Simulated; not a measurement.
C$_{4}$H$_{6}$O$_{2}$Zn

Input

```
crystal:
  periodic: [false, false, false]
  atoms:
    - {symbol: C, position_ang: [0.021896, -1.214596, 2.684641]}
    - {symbol: Zn, position_ang: [0.007391, -0.411286, 0.914097]}
    - {symbol: O, position_ang: [-0.066660, -1.154903, -0.909771]}
    - {symbol: C, position_ang: [-0.067626, -0.458719, -1.960457]}
    - {symbol: C, position_ang: [-0.018459, 0.929669, -2.053969]}
    - {symbol: C, position_ang: [0.040521, 1.777295, -0.950988]}
    - {symbol: O, position_ang: [0.059286, 1.448834, 0.265819]}
    - {symbol: H, position_ang: [-0.601441, -2.110488, 2.709396]}
    - {symbol: H, position_ang: [-0.347553, -0.513091, 3.434781]}
    - {symbol: H, position_ang: [1.037949, -1.504006, 2.962895]}
    - {symbol: H, position_ang: [-0.112848, -1.020677, -2.903728]}
    - {symbol: H, position_ang: [-0.027053, 1.375048, -3.039683]}
    - {symbol: H, position_ang: [0.074609, 2.856920, -1.153042]}
basis:
  gaussian: {orbitals: def2-TZVPP}
hamiltonian: {xc: pbe0, dispersion: d4}
output: {orbitals: {seedname: orbitals}}
```

Command:

```sh
dft run in.yaml --threads 8 --pin off --events-out ev --progress --plain --max-ram 18278MiB
```

Geometry: PBE0-D4/def2-TZVP.

Computed with RKS PBE0-D4/def2-TZVPP.

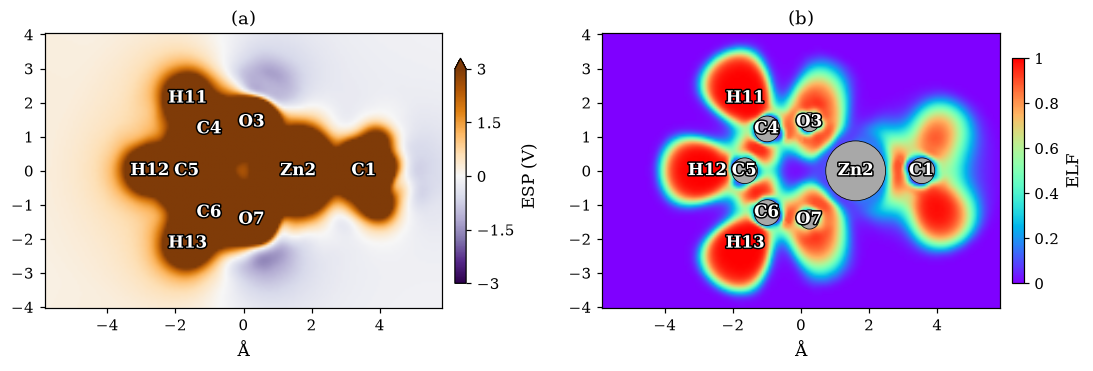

Figure 1. (a) molecular electrostatic potential; (b) electron localisation function on the plane of atoms C5, C6 and H13. Grey discs cover the atomic cores in the ELF map.

Interpret the plot.

Atoms in the plane: C, Zn, O and H.
C–O (1.26 Å): the ELF peaks at about 0.85 between the atoms: a polar covalent bond.
C–C (1.39 Å): the ELF peaks at about 0.95 between the atoms; localised, covalent bonding.
C–Zn (1.94 Å): the ELF peaks at about 0.90 in the valence shell of C, 0.7 Å from its nucleus, and is about 0.45 at the midpoint.
Zn–O (1.97 Å): the ELF peaks at about 0.90 in the valence shell of O, 0.6 Å from its nucleus, and is about 0.15 at the midpoint.
C–H (1.08 Å): the ELF climbs to about 1 towards the hydrogen, as it does in any bond to H (a covalent bond by its length).
The ELF also peaks beside O7 and O3, away from the bonds: lone-pair regions.
In this plane, outside the dense part of the molecule, the potential is most negative (−1.6 V) near O7.

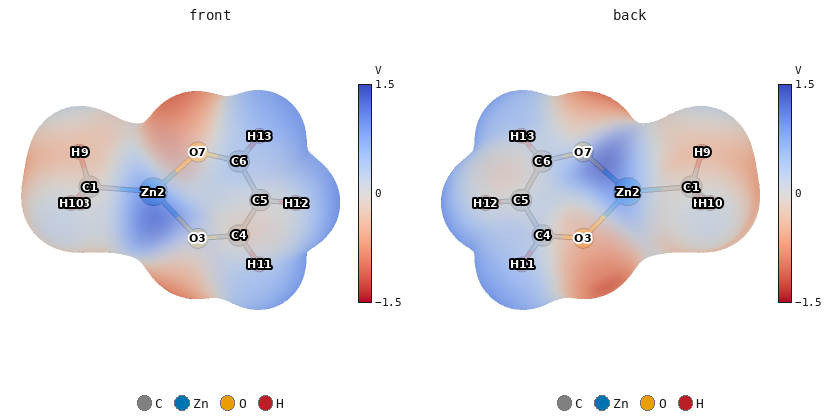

Figure 2. The molecular electrostatic potential painted on the density surface at 0.001 e/bohr³, seen from the front and from behind; the colour scale runs from red (negative) to blue (positive).

Describe the electrostatic potential map.

The most negative region (about −1.0 V) lies over O3 and O7, the most positive (about +1.2 V) over Zn2.

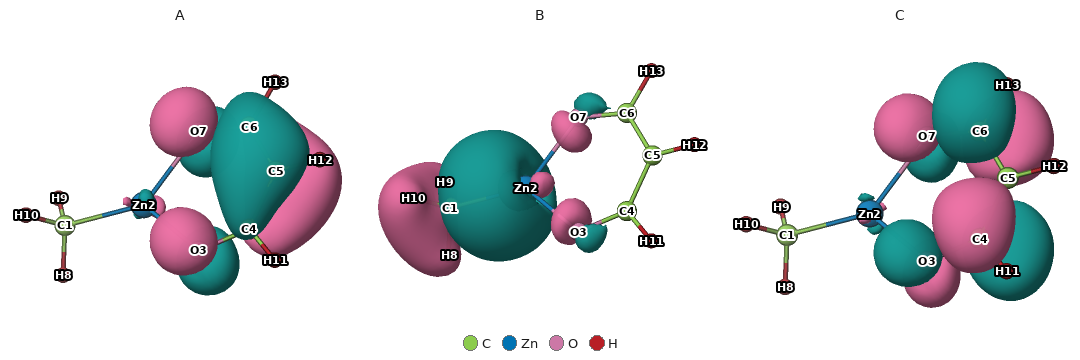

Figure 3. Three frontier orbitals at ±0.1 Å⁻³ᐟ² (teal and pink are the two phases), in no order.

Order the three orbitals by energy and name them.

B is the HOMO−1 (−7.64 eV). It lies mainly on C1 (about 45 %) and Zn2 (about 30 %). A is the HOMO (−7.26 eV). It lies mainly on C5 (about 40 %), O3 (about 15 %), O7 (about 15 %), C4 (about 10 %) and C6 (about 10 %). C is the LUMO (−1.75 eV). Its weight (Hirshfeld) is mainly on C4 (about 25 %), C6 (about 25 %), O3 (about 15 %) and O7 (about 15 %).

What is the HOMO–LUMO gap?

5.51 eV between the orbital energies.

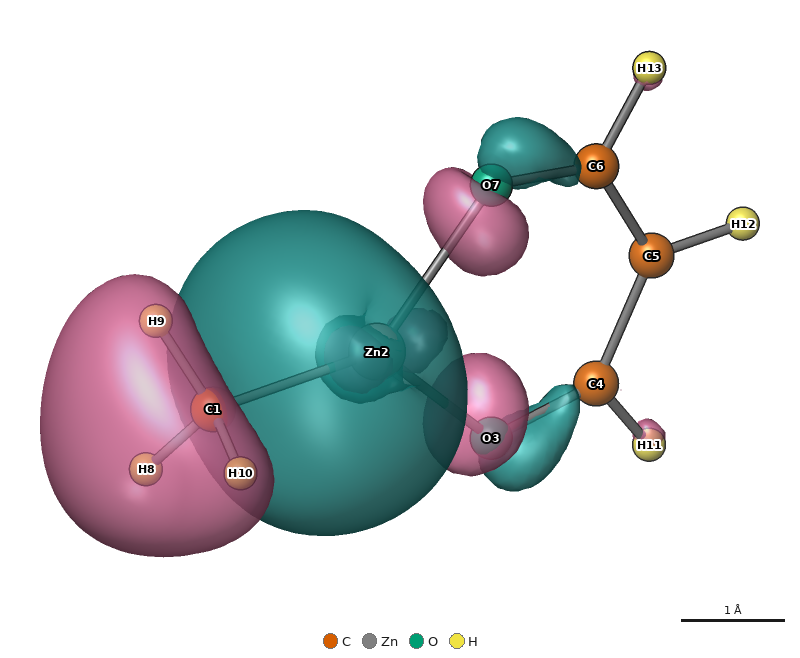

Figure 4. The HOMO−1 at ±0.08 Å⁻³ᐟ² (teal and pink are the two phases), seen at a tilt.

Describe this orbital and give its energy.

By Hirshfeld shares it lies mainly on C1 (about 45 %) and Zn2 (about 30 %). Its energy is −7.64 eV.

Run time: a run of the PBE0-D4/def2-TZVPP single point behind this (13 atoms in its input) took 4.5 s (wall time) on 8 threads of Arm Neoverse V1. The host was shared, and the program was a development build.
